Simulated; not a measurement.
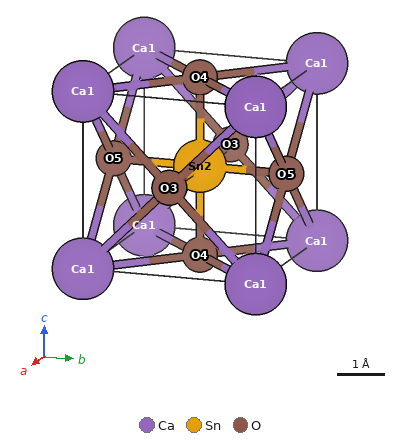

Figure 1. The structure (ball-and-stick view of the cell of the calculation, seen slightly off an axis; atoms are numbered from 1 in the order of the input).

## Run report: CaSnO$_{3}$, single-point calculation

- system: CaSnO$_{3}$ (5 atoms in the cell)
- method: DFT, PBE, dispersion d3bj, plane waves, PAW, spin-orbit coupling

The structure was built on a prototype by a generator; it need not be a known phase. Figures and captions count atoms from 1; the log counts them from 0 in places.

Output:
```
Engine: dft, aarch64-unknown-linux-gnu
Pseudopotentials: kind: paw_fr
Pseudopotential: Ca, paw_fr, valence charge 10, recommended cutoff 420 eV (normal), Ca.paw#standard-fr
Pseudopotential: Sn, paw_fr, valence charge 14, recommended cutoff 420 eV (normal), Sn.paw#standard-fr
Pseudopotential: O, paw_fr, valence charge 6, recommended cutoff 420 eV (normal), O.paw#standard-fr
Functional definition: PBE
  parameter kappa = 0.804
  parameter beta = 0.06672455060314922
  exchange = pbe_x(kappa = kappa, mu = beta*pi^2/3)
  correlation = pbe_c(beta = beta)
non-collinear run that drives no moment, with spin-orbit: no starting moment large enough to seed its density (crystal.atoms[].spin), no starting occupations that ask for one, no magnetisation constraint and no magnetic field, so the semilocal B_xc is pinned to zero
Crystal: 5 atoms, lattice volume = 61.396 Å³
Basis set: ecut = 420 eV, 1213 PW (Γ), exchange–correlation on 54×54×54 points (8 copies of the dense FFT grid, shifted against one another)
Bands: 52, of which v1, the nominal top of the filled ones, is band 42 counted from 1 (41 counted from 0)
Symmetry: 48 space group operations + 48 with time reversal
Magnetic group: BNS 221.93 (UNI 1595), of the structure as read, at distance tolerance 3.9e-5 Å
k-points: 20 of 216
Projection manifold: j_resolved (fully-relativistic pseudo-atomic orbitals)
Non-local potential: Ca, projectors of the file, l = 0: 3, l = 1: 4, l = 2: 4
Non-local potential: Sn, projectors of the file, l = 0: 2, l = 1: 4, l = 2: 4, l = 3: 4
Non-local potential: O, projectors of the file, l = 0: 2, l = 1: 4, l = 2: 2
PAW form: soft (Blöchl's): semilocal exchange-correlation on the pseudo side does not see the compensation charge
PAW one-centre angular grid: Ca, 110 points (default); XC on 64 Gauss nodes
PAW one-centre angular grid: Sn, 590 points (default); XC on 64 Gauss nodes
PAW one-centre angular grid: O, 110 points (default); XC on 64 Gauss nodes
Initial density: superposition of atomic densities (chi_scale 0.1, normalization cell, long waves kept (reshape's long-wave potential 0.01 eV rms))
Initial wavefunctions: pseudopotential atomic-orbital guess
Functional: x = pbe(κ = 0.804, μ = 0.2195149727645171), c = pbe(β = 0.06672455060314922)
SCF iter   1: F=—  HF=-9550.156977 eV  |F-HF|=—  |Δ(HF+E_count)|=         —  Δρ=6.92e-2  dr2=2.55e0  dr2_m=0.00e0 (ungated)  ethr=3.10e-3  |M|=0.00e0 ∫|m|=0.00e0 μB  |m|>n=0.0e0 m-floor=0.0e0 τ_xc=0.0e0  β_m=0.30  ⟨swp⟩=11.2  Hψ=2958  notcnv=0
preconditioner: auto → Resta (q_TF=auto, 2.561 Å⁻¹)  ε∞=4.4  [insulator: Δε(μ)=2.991 eV  Ē_g=16.350 eV  σ=0.050 eV  W_gap=1.00  n_scr=18 (ndim 8)  ℏωp=30.0 eV  f_vac=0.000  D(μ)=0.00/eV (n_scr^D=0)  ε∞_Penn≈4.4]
spin=Noncollinear: Resta preconditioning applied to the charge; magnetization (m_x, m_y, m_z) channels mix plain (no charge-response kernel on spin).
SCF iter   2: F=—  HF=-9549.702629 eV  |F-HF|=—  |Δ(HF+E_count)|=   4.54e-1  Δρ=4.94e-2  dr2=1.30e0  dr2_m=0.00e0 (ungated)  ethr=3.10e-3  |M|=0.00e0 ∫|m|=0.00e0 μB  |m|>n=0.0e0 m-floor=0.0e0 τ_xc=0.0e0  β_m=0.65  ⟨swp⟩=2.8  Hψ=683  notcnv=0  defer=82
SCF iter   3: F=—  HF=-9549.324893 eV  |F-HF|=—  |Δ(HF+E_count)|=   3.78e-1  Δρ=7.75e-3  dr2=2.30e-2  dr2_m=0.00e0 (ungated)  ethr=3.10e-3  |M|=0.00e0 ∫|m|=0.00e0 μB  |m|>n=0.0e0 m-floor=0.0e0 τ_xc=0.0e0  β_m=0.81  ⟨swp⟩=3.8  Hψ=1139  notcnv=0  defer=82
SCF iter   4: F=—  HF=-9549.332400 eV  |F-HF|=—  |Δ(HF+E_count)|=   7.51e-3  Δρ=2.74e-3  dr2=2.79e-3  dr2_m=0.00e0 (ungated)  ethr=5.49e-5  |M|=0.00e0 ∫|m|=0.00e0 μB  |m|>n=0.0e0 m-floor=0.0e0 τ_xc=0.0e0  β_m=0.75  ⟨swp⟩=3.0  Hψ=897  notcnv=0  defer=78
SCF iter   5: F=—  HF=-9549.332372 eV  |F-HF|=—  |Δ(HF+E_count)|=   2.75e-5  Δρ=9.00e-4  dr2=3.70e-4  dr2_m=0.00e0 (ungated)  ethr=6.64e-6  |M|=0.00e0 ∫|m|=0.00e0 μB  |m|>n=0.0e0 m-floor=0.0e0 τ_xc=0.0e0  β_m=0.79  ⟨swp⟩=2.0  Hψ=726  notcnv=0  defer=78
SCF iter   6: F=—  HF=-9549.332477 eV  |F-HF|=—  |Δ(HF+E_count)|=   1.04e-4  Δρ=2.08e-4  dr2=2.40e-5  dr2_m=0.00e0 (ungated)  ethr=8.81e-7  |M|=0.00e0 ∫|m|=0.00e0 μB  |m|>n=0.0e0 m-floor=0.0e0 τ_xc=0.0e0  β_m=0.89  ⟨swp⟩=2.0  Hψ=673  notcnv=0  defer=78
SCF iter   7: F=—  HF=-9549.332508 eV  |F-HF|=—  |Δ(HF+E_count)|=   3.18e-5  Δρ=4.59e-5  dr2=1.49e-6  dr2_m=0.00e0 (ungated)  ethr=5.70e-8  |M|=0.00e0 ∫|m|=0.00e0 μB  |m|>n=0.0e0 m-floor=0.0e0 τ_xc=0.0e0  β_m=0.95  ⟨swp⟩=2.6  Hψ=867  notcnv=0  defer=78
SCF iter   8: F=—  HF=-9549.332510 eV  |F-HF|=—  |Δ(HF+E_count)|=   1.30e-6  Δρ=1.20e-5  dr2=1.24e-7  dr2_m=0.00e0 (ungated)  ethr=3.55e-9  |M|=0.00e0 ∫|m|=0.00e0 μB  |m|>n=0.0e0 m-floor=0.0e0 τ_xc=0.0e0  β_m=0.93  ⟨swp⟩=2.0  Hψ=871  notcnv=0  defer=78
SCF iter   9: F=-9549.332510 eV  HF=-9549.332510 eV  |F-HF|=2.23e-9  |Δ(HF+E_count)|=   2.28e-8  Δρ=2.20e-6  dr2=1.99e-9  dr2_m=0.00e0 (ungated)  ethr=2.38e-10  |M|=0.00e0 ∫|m|=0.00e0 μB  |m|>n=0.0e0 m-floor=0.0e0 τ_xc=0.0e0  ⟨swp⟩=4.3  Hψ=1656  notcnv=0
SCF 1 converged in 9 iterations: F = -9549.332510 eV  dr2 = 1.99e-9
  greatest PAW one-centre occupation: 0.997 electrons in one spin orbital (limit 2), on the Sn atom at site 1 (counted from 0), in its partial waves of l = 2
```

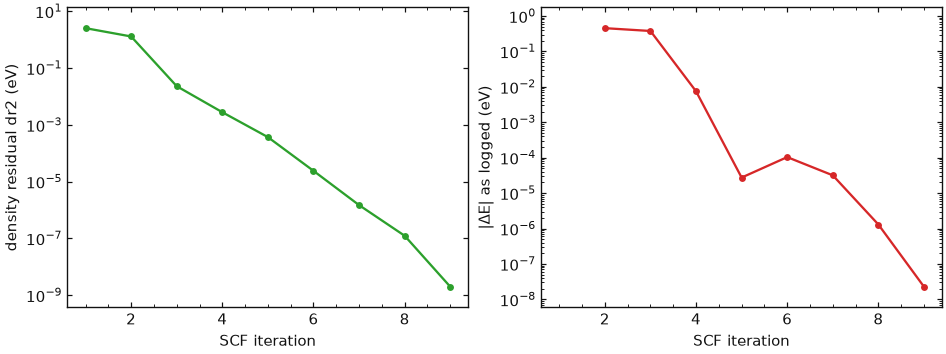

Figure 2. Convergence of the self-consistent field: density residual dr2 and size of the energy change against the SCF iteration. The residual falls at every step.

```
SCF converged after 9 iterations
Magnetization: |M| = 0.0000 μB,  M = (+0.0000, +0.0000, +0.0000) μB
Absolute magnetization: 0.0000 μB (∫|m|)
  site 0: m = (+0.0000, +0.0000, +0.0000) μB, |m| = 0.0000 μB  (R = 1.15 Å)
  site 1: m = (+0.0000, +0.0000, +0.0000) μB, |m| = 0.0000 μB  (R = 0.81 Å)
  site 2: m = (+0.0000, +0.0000, +0.0000) μB, |m| = 0.0000 μB  (R = 0.81 Å)
  site 3: m = (+0.0000, +0.0000, +0.0000) μB, |m| = 0.0000 μB  (R = 0.81 Å)
  site 4: m = (+0.0000, +0.0000, +0.0000) μB, |m| = 0.0000 μB  (R = 0.81 Å)
Free energy (F): -9549.332510 eV
Harris-Foulkes:  -9549.332510 eV  (|F-HF|=2.23e-9)
Internal energy: -9549.332510 eV  (E = F + TS)
E sigma→0 (E₀):  -9549.332510 eV
Fermi energy:    11.013928 eV
--- Per-component energies (eV) ---
  E_band       = -137.065269
  E_kinetic    = 1002.238955
  E_local      = -2381.655416  (includes V_loc(G=0)·N_el)
  E_nonlocal   = 179.813696
  E_hartree    = 1081.557478
  E_xc         = -741.713330
  E_vxc        = -551.472645  (∫ρ·V_xc dr)
  E_paw        = -5485.936489  (= ΣΔE_a)
  E_vpaw       = -549.112404  (= ΣTr[D̂ρ^β])
  E_aug_tail   = 0.007322  (compensation charges beyond the density's cutoff)
  E_ewald      = -3202.404156
  E_disp       = -1.240570  (pairwise vdW)
  E_smearing   = -0.000000  (= −TS)
  E_closure    = -0.000000  (closes the sum)
  Σ components = -9549.332510   (vs F -9549.332510, Δ=0.00e0)
--- Forces (eV/Å), atoms counted from 1 ---
  atom   1  Ca     0.00000000    -0.00000000     0.00000000
  atom   2  Sn     0.00000000    -0.00000000    -0.00000000
  atom   3  O      0.00000000    -0.00000000    -0.00000000
  atom   4  O      0.00000000     0.00000000     0.00000000
  atom   5  O      0.00000000     0.00000000    -0.00000000
  max |Σ_I F_I| component: 7.85e-29 eV/Å
--- Stress (GPa, compression-positive) ---
       12.790888       0.000000       0.000000
        0.000000      12.790888      -0.000000
        0.000000      -0.000000      12.790888
  P = ⅓ Tr σ = 12.7909 GPa (127.909 kbar)
```

This output came from the following input.

Input file:
```yaml
crystal:
  lattice:
    - [3.944997138, 0.0, 0.0]
    - [0.0, 3.944997138, 0.0]
    - [0.0, 0.0, 3.944997138]
  atoms:
    - { symbol: Ca, position: [0.0, 0.0, 0.0] }
    - { symbol: Sn, position: [0.5, 0.5, 0.5] }
    - { symbol: O, position: [0.0, 0.5, 0.5] }
    - { symbol: O, position: [0.5, 0.5, 0.0] }
    - { symbol: O, position: [0.5, 0.0, 0.5] }
basis:
  ecutwfc: 420
  ecutrho_ratio: 4
kpoints:
  mp_grid: { grid: [6, 6, 6] }
hamiltonian:
  xc: pbe
  dispersion: d3bj
scf:
  occupations: { method: gaussian, width: 0.05 }
output:
  forces: true
  stress: true
magnetization:
  noncollinear: true
  spin_orbit: true
```

Run as:
```bash
dft run input.yaml --threads 8 --pin off --max-ram 15360MiB --backend cpu --events-out ev --progress --plain --runs-dir out
```

Key numbers:

- outcome: converged
- space group (tolerance 0.01 Å): Pm-3m (221)
- electrons treated: 42
- free energy: −9549.3325 eV
- Fermi energy: 11.014 eV
- net moment of the cell: 0.00 μB
- integrated absolute moment: 0.00 μB
- pressure: 12.79 GPa
- largest force (length of the vector): under 0.001 eV/Å
- hardware: 8 threads of Arm Neoverse N1, 54 GiB of memory available, shared host
- wall time: 3.8 s (CPU time 25 s)
- peak memory: 0.74 GiB

Remarks:

Settings chosen away from the usual ones: hamiltonian.dispersion = "d3bj". The cell is under a pressure of 12.8 GPa at this level, so it is not at its equilibrium volume.
